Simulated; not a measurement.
# Electron–phonon scattering in MgTl in the Bh ordering, part 4 of 4

Each step names its level of theory.

So far, resistivity at 300 K (μΩ cm): step 5 (resistivity: q 2×2×1, k 6×6×3, scattering 8×8×8, PBE) 9.31; step 6 (k-mesh 9×9×4, scattering mesh 12×12×8, q mesh 3×3×2, PBE) 10.5; step 7 (resistivity: other temperatures, PBE) 9.31; step 8 (PBE spin-orbit, volume ratio 1.06) 14.7; step 9 (k-mesh 9×9×6, scattering mesh 18×18×8, q mesh 3×3×2, PBE) 10.3. The relaxed cell has a = 3.466, c = 4.992 Å (conventional setting).

The structure was built from a prototype and need not be the compound's stable phase.

## (10) All levels side by side

Times are for 4 threads of Intel Xeon Platinum 8375C at 2.90GHz (Ice Lake), shared host. The runs compared:

| no. | run | resistivity at 300 K (μΩ cm, mean of the axes) | coupling constant λ | log mean phonon energy ħω_log (meV) | time | memory (GiB) |
| --- | --- | --- | --- | --- | --- | --- |
| 1 | q 2×2×1, k 6×6×3, scattering 8×8×8 | 9.31 | 0.6201 | 7.546 | 18 s | 0.81 |
| 2 | q 3×3×2, k 9×9×4, scattering 12×12×8 | 10.46 | 0.654 | 6.974 | 3.3 min | 3.8 |
| 3 | q 3×3×2, k 9×9×6, scattering 18×18×8 | 10.34 | 0.6363 | 6.955 | 3.8 min | 3.8 |

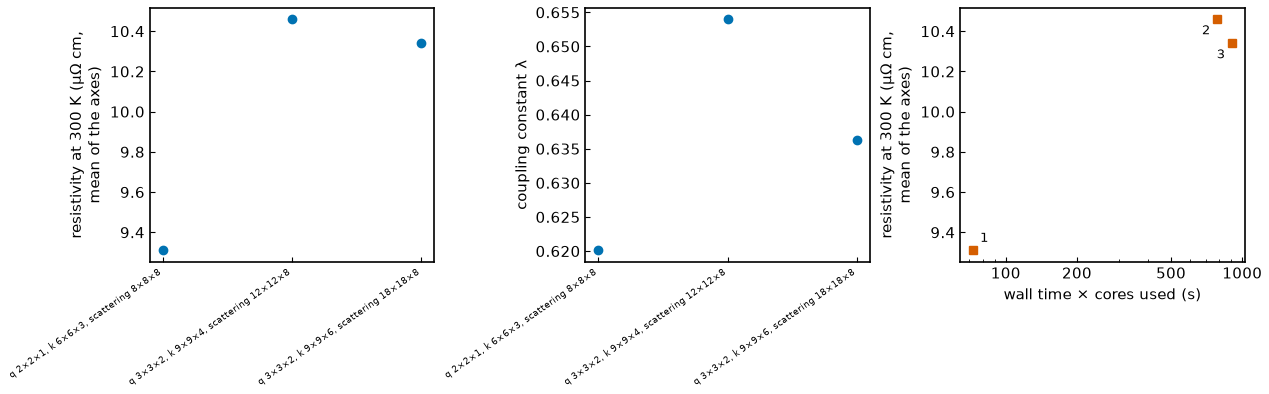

The series as plots; the last panel sets the first result against cost, with the runs numbered as in the table.

The runs together, line α²F. The Eliashberg function α²F, α²F by phonon energy; read off at these points:

| phonon energy (meV) | q 2×2×1, k 6×6×3, scattering 8×8×8 | q 3×3×2, k 9×9×4, scattering 12×12×8 | q 3×3×2, k 9×9×6, scattering 18×18×8 |
| --- | --- | --- | --- |
| 1.0 | 8.4e-4 | 0.00188 | 0.00214 |
| 2.0 | 0.0151 | 0.0240 | 0.0229 |
| 3.0 | 0.0534 | 0.0679 | 0.0693 |
| 4.0 | 0.116 | 0.141 | 0.139 |
| 5.0 | 0.190 | 0.446 | 0.427 |
| 6.0 | 0.229 | 0.267 | 0.248 |
| 7.0 | 0.357 | 0.0971 | 0.0951 |
| 7.2 | 0.467 | 0.0838 | 0.0863 |
| 8.0 | 0.0676 | 0.197 | 0.185 |
| 9.0 | 0.312 | 0.0750 | 0.0777 |
| 10.0 | 0.00848 | 0.0121 | 0.0124 |
| 11.0 | 0.0229 | 0.0262 | 0.0241 |
| 12.0 | 0.0364 | 0.0423 | 0.0399 |
| 13.0 | 0.0544 | 0.0719 | 0.0665 |
| 14.0 | 0.0972 | 0.104 | 0.0959 |
| 15.0 | 0.115 | 0.121 | 0.111 |
| 16.0 | 0.126 | 0.130 | 0.114 |
| 16.6 | 0.144 | 0.0967 | 0.102 |
| 17.0 | 0.0813 | 0.106 | 0.0947 |
| 18.0 | 0.171 | 0.205 | 0.185 |
| 18.5 | 0.596 | 0.351 | 0.311 |
| 19.0 | 0.335 | 0.305 | 0.329 |
| 20.0 | 0 | 0.270 | 0.244 |
| 20.3 | 0.0969 | 0.425 | 0.535 |
| 20.7 | 0.272 | 0.277 | 0.271 |
| 21.0 | 0.197 | 0.136 | 0.114 |
| 22.0 | 0.137 | 0.0259 | 0.0302 |
| 23.0 | 0.0496 | - | - |

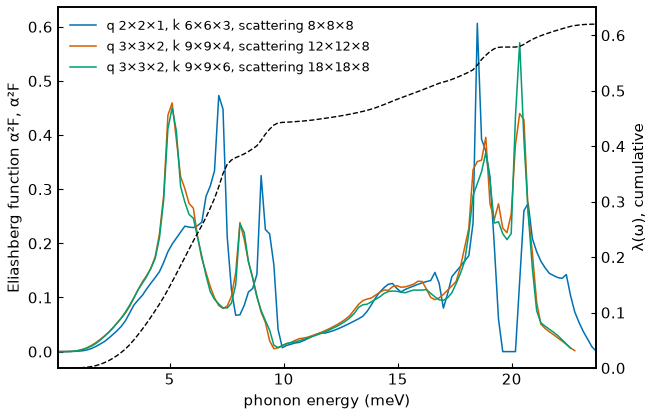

Eliashberg function α²F, α²F, plotted against phonon energy. The dashed line is the running λ.

## (11) All runs side by side

Series, by row:

| run | change | level of theory | method | q mesh or supercell | k mesh | scattering mesh | smearing | volume (Å³/atom) | N(E_F) (states/eV/spin) | lambda | omega_log (meV) | rho 300 K (μΩ cm) | core-minutes | wall (s) |
| --- | --- | --- | --- | --- | --- | --- | --- | --- | --- | --- | --- | --- | --- | --- |
| a | - | PBE, scalar-relativistic, PAW | dfpt | 2x2x1 | 6x6x3 | 8x8x8 | methfessel_paxton 0.2 | 25.96 | 0.4184 | 0.6201 | 7.546 | 9.31 | 1.1 | 18 |
| b | - | PBE, scalar-relativistic, PAW | dfpt | 3x3x2 | 9x9x4 | 12x12x8 | methfessel_paxton 0.2 | 25.96 | 0.4049 | 0.654 | 6.974 | 10.46 | 13 | 200 |
| w0 | other temperatures | PBE, scalar-relativistic, PAW | dfpt | 2x2x1 | 6x6x3 | 8x8x8 | methfessel_paxton 0.2 | 25.96 | 0.4184 | 0.6201 | 7.545 | 9.31 | 0.86 | 15 |
| w1 | spin–orbit coupling, volume × 1.06 | PBE, spin-orbit coupling, PAW | dfpt | 2x2x1 | 6x6x3 | 8x8x8 | methfessel_paxton 0.2 | 27.52 | 0.4376 | 0.7804 | 6.69 | 14.7 | 4 | 67 |
| c | - | PBE, scalar-relativistic, PAW | dfpt | 3x3x2 | 9x9x6 | 18x18x8 | methfessel_paxton 0.2 | 25.96 | 0.3955 | 0.6363 | 6.955 | 10.34 | 15 | 230 |

## (12) Outcome

```yaml
run: PBE, q 3×3×2, k 9×9×6, scattering 18×18×8
coupling_constant_lambda: 0.636
log_mean_phonon_energy_omega_log: 6.96 meV
states_at_the_fermi_level: 0.396 states/eV/spin/cell
resistivity_at_300_k: 10.7, 10.7, 9.72 μΩ cm (xx, yy, zz)
drude_plasma_energy: 7.73, 7.73, 7.91 eV (xx, yy, zz)
resistivity_times_mean_free_path: 10.5, 10.5, 10.4 × 10⁻¹⁶ Ω m² (xx, yy, zz)
change_between_its_two_finest_scattering_meshes: λ 2 %, resistivity at 300 K 203 %
time_of_that_run: 3.8 min
```

**Reading.** On the last rung that gave a resistivity at the base settings (q 3×3×2, k 9×9×6, scattering 18×18×8), MgTl in the Bh ordering has λ = 0.64 and a phonon-limited resistivity of 10.3 μΩ cm at 300 K. Across the runs of step 10 the resistivity at 300 K runs from 9.31 μΩ cm, mean of the axes (q 2×2×1, k 6×6×3, scattering 8×8×8) to 10.5 μΩ cm, mean of the axes (q 3×3×2, k 9×9×4, scattering 12×12×8), while the wall time spans a factor of 12. The coupling is moderate (λ = 0.64), so phonons raise the electrons' mass at the Fermi surface by about 64 %. Values of ρ(T) under 50 K rest on the softest modes, mostly interpolated ones, and are the least sure of the table. The high-temperature form ρ = 2π k_B T λ_tr/(ħ ε₀ ω_p²) gives 11.0 μΩ cm along x at 300 K, against 10.7 from the Boltzmann equation. The three lowest branches give 71 % of λ. By the run's own test, which takes the component that moves most, the resistivity at 300 K moves by 203 % between its two finest scattering meshes, so it is not converged. In the run quoted no mode is imaginary at the wavevectors of the 3×3×2 mesh; wavevectors off that mesh are interpolated. Only scattering by harmonic phonons counts; impurities, grain boundaries and thermal expansion are left out. Spin–orbit coupling, left out but for one run, matters for Tl. The structure was built by hand as an ordered model, and its stability against other phases was not tested.

The picture comes from a calculation with the program.

[Logs are printed without paths, hosts, clocks, repeated set-up lines and the standing remarks that a program may print on its own settings, such as how far it seeks lower states.]

[Hosts, paths, dates, database ids (printed as entryN), source tags and the programs' standing remarks are cut or masked in the printed files.]
